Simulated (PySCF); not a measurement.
C5H8AlN (SMILES C#[N+][AlH2-][C]#CCC)

```yaml
atoms:
  - { symbol: C, position_ang: [3.8081, 0.8290, 0.6141] }
  - { symbol: N, position_ang: [3.2823, -0.1682, 0.7857] }
  - { symbol: Al, position_ang: [2.0965, -1.6740, 0.1836] }
  - { symbol: C, position_ang: [0.4611, -0.6030, 0.1735] }
  - { symbol: C, position_ang: [-0.6319, -0.0690, 0.1495] }
  - { symbol: C, position_ang: [-1.9394, 0.5639, 0.1022] }
  - { symbol: C, position_ang: [-2.9334, -0.2789, -0.6993] }
  - { symbol: H, position_ang: [4.3056, 1.7526, 0.4699] }
  - { symbol: H, position_ang: [2.9234, -1.8628, -1.1388] }
  - { symbol: H, position_ang: [2.3069, -2.7752, 1.2605] }
  - { symbol: H, position_ang: [-2.3079, 0.6985, 1.1247] }
  - { symbol: H, position_ang: [-1.8412, 1.5545, -0.3551] }
  - { symbol: H, position_ang: [-3.0771, -1.2474, -0.2251] }
  - { symbol: H, position_ang: [-3.8955, 0.2264, -0.7588] }
  - { symbol: H, position_ang: [-2.5618, -0.4442, -1.7086] }
```

Geometry: GFN2-xTB.

Level of theory: PySCF, wB97X-D/def2-SVPD, SCF density, gas phase.

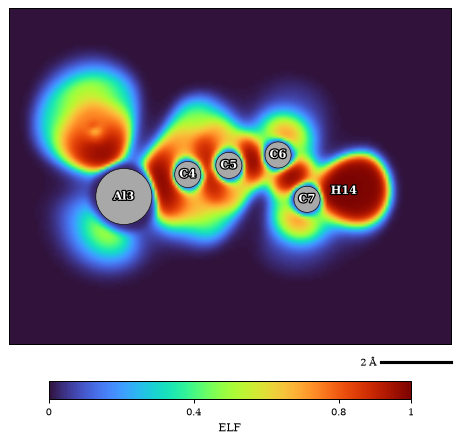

Figure 1. ELF on the plane of atoms C5, C6 and C7. Grey discs cover the atomic cores.

Question: What does the map show?

Answer:
- The plane passes through Al, C and H nuclei.
- C–C (1.22 Å): the ELF peaks at about 0.85 between the atoms; a multiple bond.
- C–Al (1.95 Å): the ELF peaks at about 0.95 between the atoms (a polar covalent bond).
- C–H (1.09 Å): the ELF climbs to about 1 towards the hydrogen, as it does in any bond to H (an ordinary covalent bond to hydrogen).

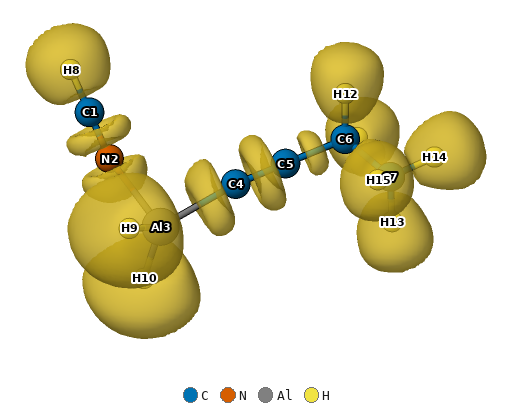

Figure 2. Isosurface of the electron localisation function at 0.8 (yellow), seen at a tilt. Core shells and regions of very low density are left out.

Question: Where are the electrons localised?

Answer: The surface consists of three regions between bonded C–C atoms (shared pairs), one region between bonded C–N atoms (shared pairs), eight regions around hydrogen nuclei, one lobe of the valence shell of C pointing towards Al (polar bonds) and one region wrapped around N (its valence shell). Profiles from the grid: C–N (1.14 Å): the ELF peaks at about 0.85 between the atoms (a short, multiple covalent bond).

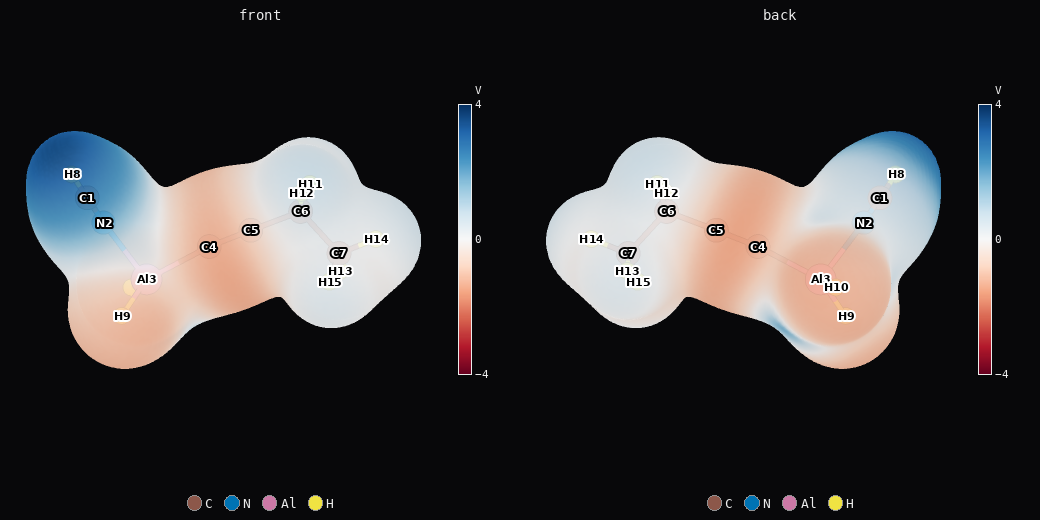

Figure 3. The electrostatic potential painted on the density surface at 0.002 e/bohr³, seen from the front and from behind; the colour scale runs from red (negative) to blue (positive).

Question: Where is the surface potential most negative and most positive?

Answer: The most negative region (about −1.5 V, or −35 kcal/mol for a unit charge) lies over C4 and C5, the most positive (about +3.5 V, or +81 kcal/mol for a unit charge) over H8.

Cost: the TDDFT wB97X-D/def2-SVPD run behind this (15 atoms in its input) needed 80 s of wall time on one thread of Arm Neoverse N1, with a peak memory of 0.87 GiB. The host was shared, so the time is rough.
